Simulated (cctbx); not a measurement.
# Bonding in the diffraction of CsSnI₃

CsSnI₃, cubic, space group Pm3̄m (No. 221), with a = 6.233 Å. Static structure factors of the conventional cell, from a PBE density from GPAW (a 450 eV cutoff and 3 × 3 × 3 k-points), are set against those of free spherical atoms at the same places. The cell and the atoms were relaxed with PBE first.

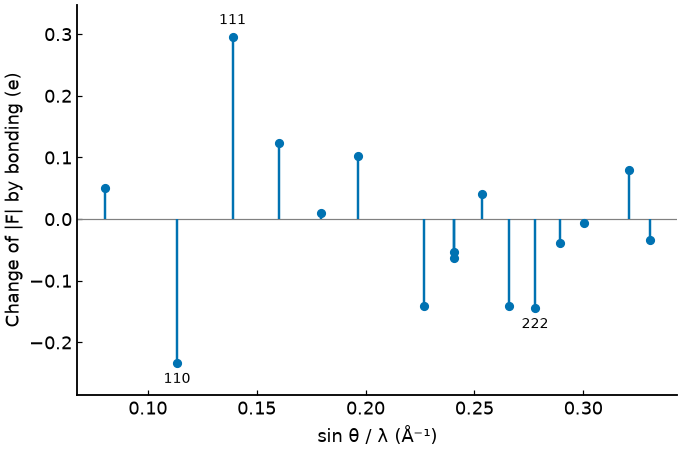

Among the reflections shown the largest change is on 111: |F| goes from 143.56 to 143.85 e, a change of +0.2 %.

```
reflection  d (Å)  free atoms (e)  crystal (e)  change (e)
       100  6.233           46.00        46.05       0.050
       110  4.408           47.08        46.84      −0.234
       111  3.599          143.56       143.85       0.296
       200  3.117          224.30       224.43       0.123
       210  2.788           39.95        39.96       0.010
       211  2.545           42.06        42.16       0.103
       220  2.204          203.01       202.87      −0.141
       221  2.078           36.55        36.49      −0.054
```

The run says nothing on whether this crystal structure is the stable one.

Unless a measurement is named, the values are calculated.

Wall times in the study that this comes from, which may hold more runs than are used here (CsSnI3), on shared hosts:

| program | run | level | atoms | k-mesh | cutoff | hardware | wall time |
| --- | --- | --- | --- | --- | --- | --- | --- |
| GPAW | SCF and density | PBE | 5 | 3×3×3 | 450 eV | 4 MPI ranks of Arm Neoverse V1 | 8.2 s |
| cctbx | structure factors | – | – | – | – | 1 thread of Arm Neoverse V1 | 0.35 s |

Each time is that of one step. Some steps read the files of earlier runs, which need not all be listed here.
